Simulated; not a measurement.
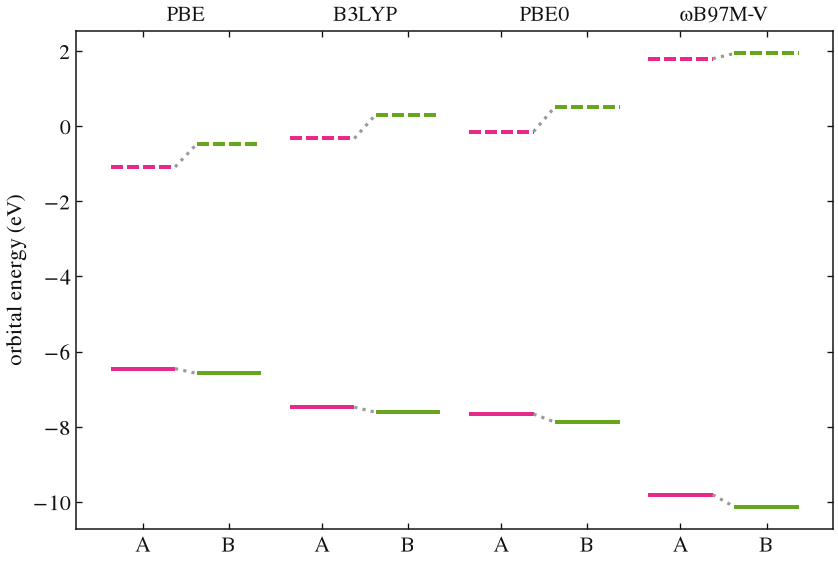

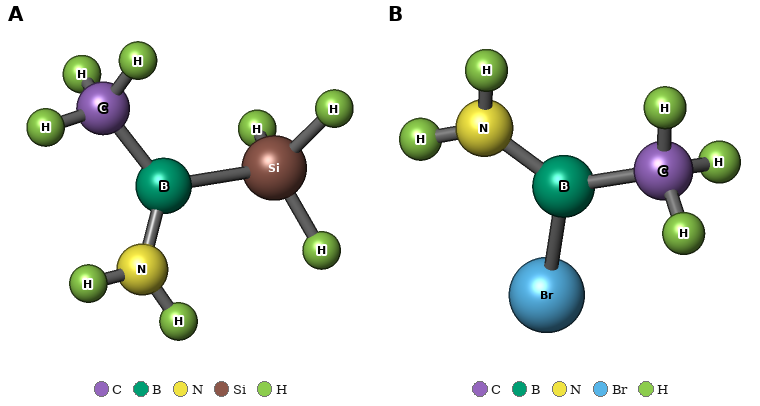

One change: A, CH₈BNSi (SMILES CB(N)[SiH3]), becomes B, CH₅BBrN (SMILES CB(N)Br). SiH₃ on B is replaced by Br. HOMO (solid) and LUMO (dashed) computed in def2-TZVPP at PBE0-D4/def2-TZVP geometries, both minima by their frequencies, gas phase. Empty levels above zero depend strongly on the basis.

### What does the change do to HOMO and LUMO?

PBE: the HOMO falls by 0.13 eV, the LUMO rises by 0.61 eV, and the separation goes from 5.36 to 6.10 eV. B3LYP: the HOMO falls by 0.14 eV, the LUMO rises by 0.64 eV, and the separation goes from 7.15 to 7.92 eV. PBE0: the HOMO falls by 0.22 eV, the LUMO rises by 0.66 eV, and the separation goes from 7.51 to 8.39 eV. ωB97M-V: the HOMO falls by 0.32 eV, the LUMO rises by 0.14 eV, and the separation goes from 11.60 to 12.06 eV.

### Do the functionals agree on the effect?

They agree on the direction for both levels; the HOMO shift lies between −0.32 and −0.13 eV and the LUMO shift between 0.14 and 0.66 eV, while the separations themselves differ by up to 6.2 eV between functionals.
